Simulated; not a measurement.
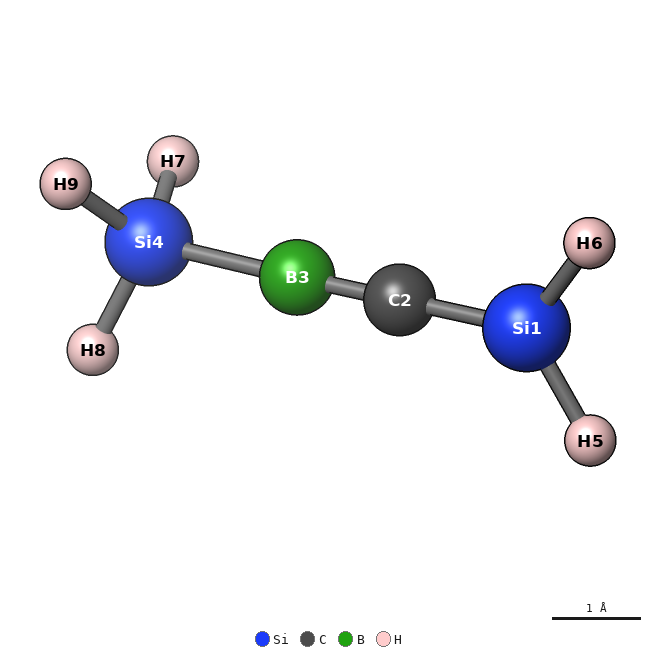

The atoms are numbered. The geometry was computed by an optimisation with PBE0-D4/def2-TZVP. No frequency run is at hand to confirm it as a minimum.

Give the bond lengths.

```json
{"bond": "Si1–C2", "length (Å)": "1.678"}
{"bond": "Si1–H5", "length (Å)": "1.482"}
{"bond": "Si1–H6", "length (Å)": "1.482"}
{"bond": "C2–B3", "length (Å)": "1.354"}
{"bond": "B3–Si4", "length (Å)": "1.973"}
{"bond": "Si4–H7", "length (Å)": "1.488"}
{"bond": "Si4–H8", "length (Å)": "1.487"}
{"bond": "Si4–H9", "length (Å)": "1.487"}
```

Time and hardware: the PBE0-D4/def2-TZVP run behind this (9 atoms in its input) took 16 s on 2 threads of Arm Neoverse V2. The host was shared with other jobs. The program was a development build.
